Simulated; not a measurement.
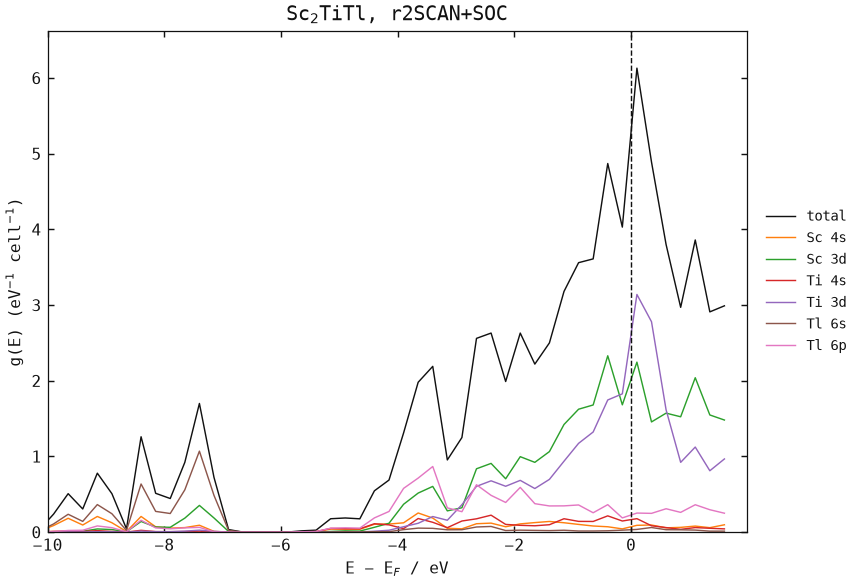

Describe the figure.

Density of states of Sc2TiTl, space group R-3m (No. 166), 4 atoms in the cell, a structure borrowed from another compound. Level of theory: DFT with r2SCAN, PAW plane waves, spin-orbit coupling, 8×8×4 k mesh, Gaussian smearing of 0.13 eV. Energies are counted from the Fermi level. The partial curves are projected on Löwdin-orthogonalised atomic shells.

It is a metal. The density of states at the Fermi level is about 5.1 per eV and cell (mean within 0.25 eV), or 1.3 per atom. By projected weight, the states within 0.3 eV of the Fermi level are Ti 3d (50 %) and Sc 3d (40 %). The tallest peak in the window is at 0.1 eV; by projected weight it is Ti 3d (50 %) and Sc 3d (35 %).

The structure was built from a prototype or by substitution, so it need not be a known phase. The atoms aren't at rest in this cell (largest force 1.9 eV/Å), so the relaxed material can differ. The cell is at 43 GPa in this functional.

Timing: the run behind this (4 atoms in its input) took 72 s of wall time on 2 threads (processor not recorded). The program was a development build.
